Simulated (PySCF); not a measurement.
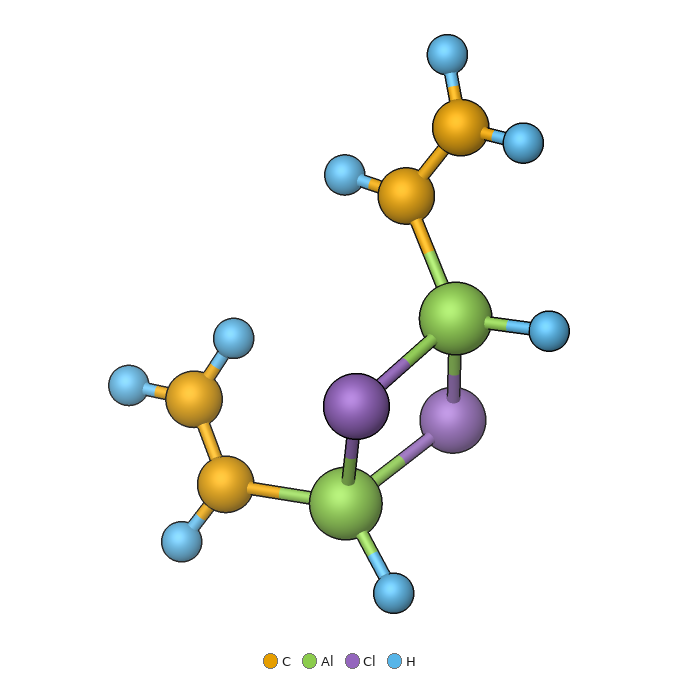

The geometry was computed by an optimisation with GFN2-xTB. No frequency run is at hand to confirm it as a minimum. Level of theory: CAM-B3LYP/def2-SVPD, gas phase (PySCF 2.14.0). Excitations: vertical, linear response.

What does the calculation give?

The species is C₄H₈Al₂Cl₂ (`C=[CH][Al@H-]1[Cl+][Al@@H-]([CH]=C)[Cl+]1`).
- dipole moment: 1.07 D
- HOMO energy (Kohn–Sham orbital): −9.31 eV
- LUMO energy (Kohn–Sham orbital): −0.05 eV
- HOMO–LUMO gap: 9.26 eV
- mean static polarisability: 120.1 bohr³
- lowest vertical singlet excitation: 5.82 eV
- its oscillator strength: 0.000
- brightest of the 8 lowest singlets: 7.02 eV
- its oscillator strength: 0.34

The geometry is semi-empirical. Around Al such bond lengths and angles can be off by a tenth of an ångström or more and by several degrees, and values that hang on the shape move with them.

The TDDFT CAM-B3LYP/def2-SVPD run behind this (16 atoms in its input) needed 2.3 min on one thread of Arm Neoverse N1, with a peak memory of 1.2 GiB. The host was shared, so the time is rough.
